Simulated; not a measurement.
# States across Rh/BeO/Os

The density of states of Rh/BeO/Os, layer by layer along the current (PBE). Dotted lines bound the barrier, the dashed one is the Fermi level; the scale's end colour stands for higher values too. The parts are Rh fcc (111), BeO zinc blende (111) and Os hcp (0001). To fit on one net, parts of the stack are strained in the plane by up to 1.5 %. Spin–orbit coupling is left out. The stack stands between vacuum, so its outermost layers are free surfaces.

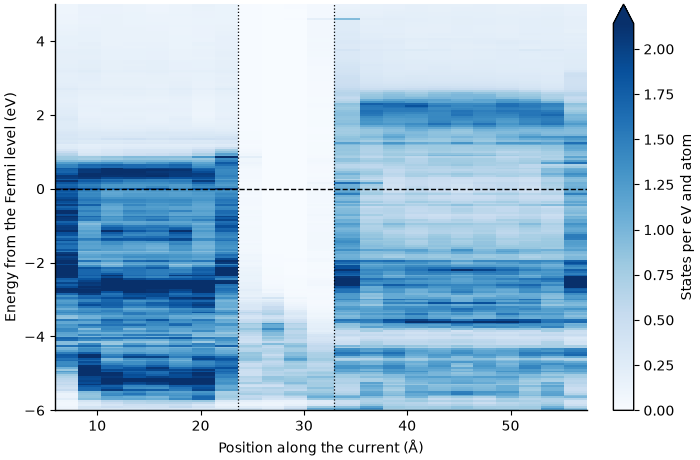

Within 0.15 eV of the Fermi level the layers inside the left electrode have about 1.4 states per eV and atom and those inside the right one 0.43 to 0.74; the barrier's first layer has 0.046 (Be/O), its last one 0.050 (Be/O), and those between them 0.00093 to 0.0022. States of a metal reach a little way into an insulator beside it; here few of them are left in the middle.

Unless a measurement is named, the values are calculated.

Measured cost: 2.5 min on 4 threads of Arm Neoverse V2, shared host (SCF, transmission and DOS, PBE, Be4Os11Rh8O4, 27 atoms, k-mesh 12×12×1, cutoff 420 eV).
